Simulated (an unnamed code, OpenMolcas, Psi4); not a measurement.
**Errors in the atomisation enthalpy at 298 K**

8 molecules with nitrogen; the atomisation enthalpy at 298 K in kJ/mol, computed less measured. Shapes, held fixed at every level: PBE0-D4/def2-TZVP. Flexible molecules stand in one conformer, not always the lowest. Thermal terms are harmonic and unscaled (PBE0-D4/def2-TZVP); the spin-orbit lowering of the free atoms is taken from their spectra. Programs: unnamed code, OpenMolcas 26.06, Psi4 1.11. A level may come from different programs for different species; with the same settings they agree closely. Measured values: Active Thermochemical Tables, CRC Handbook of Chemistry and Physics, NIST-JANAF tables.

Levels: A = HF/STO-3G; B = SPW92/def2-TZVPP; C = PBE0-D4/def2-TZVPP; D = MP2/def2-TZVPP.

```tsv
molecule	from tabulated heats	A	B	C	D
N2H (dinitrogen monohydride)	913	-725	+227	+15	-59
C2N2 (SMILES [C-]#[N+][N+]#[C-])	1766	-1094	+435	+37	+3
NH3 (ammonia)	1172	-368	+158	-16	-43
C2F3N (cyanotrifluoromethane)	2640	-1236	+624	+23	+66
C2H3N (isocyanomethane)	2397	-610	+359	-1	-39
C3H5N (SMILES [C-]#[N+]CC)	3571	-660	+528	+15	-47
C2H7N (dimethylamine)	3448	-421	+495	+10	-74
C2H8N2 (1,2-dimethylhydrazine)	4030	-759	+650	+13	-105
```

Question: Which level does best on this set, which worst, and which err to one side?

Answer: 
| level | kind | mean error | mean absolute error | worst case |
| --- | --- | --- | --- | --- |
| HF/STO-3G | Hartree–Fock | -734.1 | 734.1 | C2F3N |
| SPW92/def2-TZVPP | LDA | +434.5 | 434.5 | C2H8N2 |
| PBE0-D4/def2-TZVPP | global hybrid | +12.0 | 16.2 | C2N2 |
| MP2/def2-TZVPP | perturbation theory | -37.2 | 54.5 | C2H8N2 |

On this set PBE0-D4/def2-TZVPP has the smallest mean absolute error and HF/STO-3G the largest. HF/STO-3G is too low in 8 of 8; SPW92/def2-TZVPP is too high in 8 of 8; PBE0-D4/def2-TZVPP is too high in 6 of 8; MP2/def2-TZVPP is too low in 6 of 8. The heats of C2F3N (cyanotrifluoromethane) come from older tables and can be uncertain by 10 kJ/mol or more. Heats of the atoms come from ATcT where it has them. The levels differ in basis as well as in method. The tabulated value of C2H3N is in doubt (older tables, estimates, or at odds with other calculations) and kept here. Over the 7 molecules whose values aren't doubted the mean absolute errors are A 751.9; B 445.3; C 18.4; D 56.7. For SPW92/def2-TZVPP the error tends to grow with the atomisation enthalpy. Hartree–Fock lacks correlation and underbinds. Correlated wave functions converge slowly with the basis. Spin contamination: N2H (⟨S²⟩ up to 0.92). Open shells run unrestricted. The set is small.

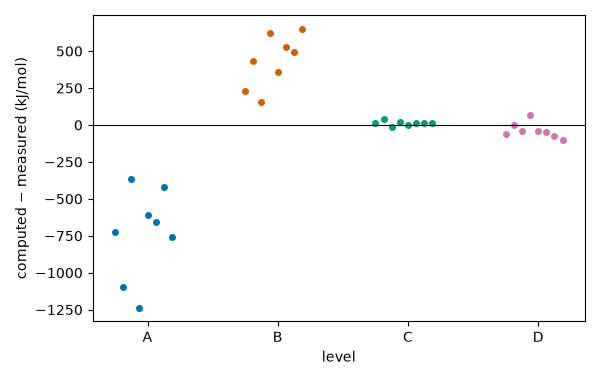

Errors of each level, one point a molecule.

Run times, for example: PBE0-D4/def2-TZVPP single point in the unnamed code (8 runs, 3 to 12 atoms), 0.46 to 2.6 s each on 2 to 4 threads; PBE0-D4/def2-TZVP vibrational analysis in the unnamed code (8 runs, 3 to 12 atoms), 6.5 to 83 s each on 2 to 4 threads. Each time covers all that its run computed. Some hosts were shared, so the times are rough. The unnamed code was a development build.
